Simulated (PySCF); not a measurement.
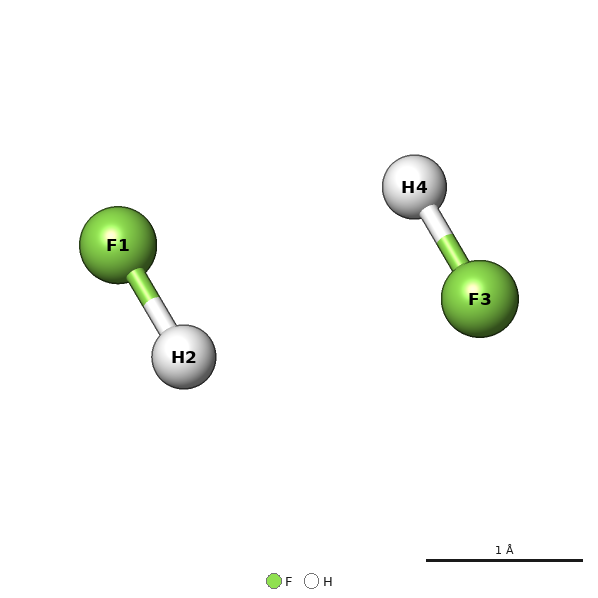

(Drawn from a calculation with PySCF.)

Atoms carry their numbers in the input. Geometry: a fixed input geometry, not necessarily a minimum.

Give the bond lengths.

| bond | length (Å) | order |
| --- | --- | --- |
| F1–H2 | 0.928 | single |
| F3–H4 | 0.927 | single |
